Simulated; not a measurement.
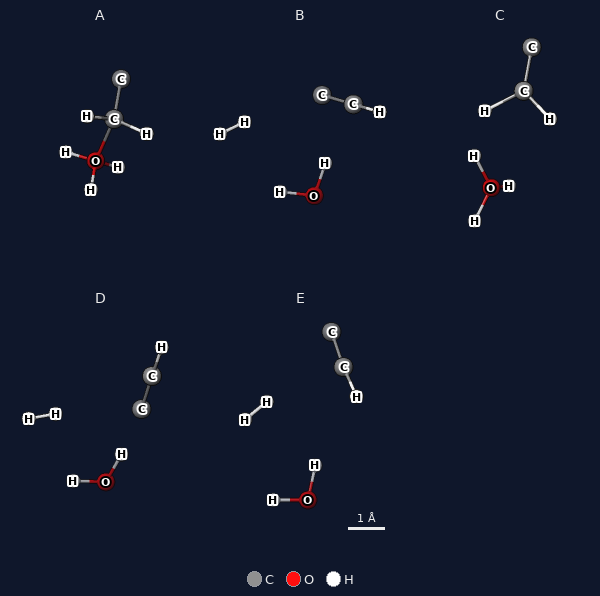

5 geometries from one relaxation of C$_{2}$H$_{5}$O (charge −1), in shuffled order. A ball-and-stick model, seen from a free direction.

Computed with an electronic-structure code, RKS PBE-D4/def2-SVPD. (force threshold 0.03 eV/Å; at most 250 steps)

Q: Order the frames from highest to lowest energy.

A: A, C, E, B, D. They are steps 0, 10, 22, 36, 50, at +935.6 kJ/mol, +389.8 kJ/mol, +66.7 kJ/mol, +19.9 kJ/mol relative to the last. Over 48 accepted moves (50 points after the start) the energy falls by 935.6 kJ/mol. The largest force component goes from 8 to 0.019 eV/Å. The line search rejected the trial steps at points 21, 31 of the run, counted from 0. The atom that moves furthest after the best rigid fit is an H atom (2.07 Å). By element the largest moves are H 2.07 Å, O 1.56 Å, C 1.47 Å. Some distances before and after: H–O 0.970 → 3.647 Å, C–O 1.548 → 4.009 Å, C–H 1.138 → 2.913 Å, H–H 2.436 → 0.780 Å. New bonds form: H–H (2.44 → 0.78 Å). Bonds break: C–H (1.14 → 2.91 Å), C–O (1.55 → 4.01 Å), H–O (0.97 → 3.65 Å). Bond angles that change, for instance: C–C–H 114.8° → 178.7°, H–O–H 108.9° → 101.2°.

Time and hardware: the run behind this (8 atoms in its input) took 41 s of wall time on 2 threads of Intel Xeon 6975P-C. Launch command: `dft run in.yaml --threads 2 --pin off --events-out ev --progress --plain --max-ram 4352MiB`. The host was shared with other jobs. The program was a development build.
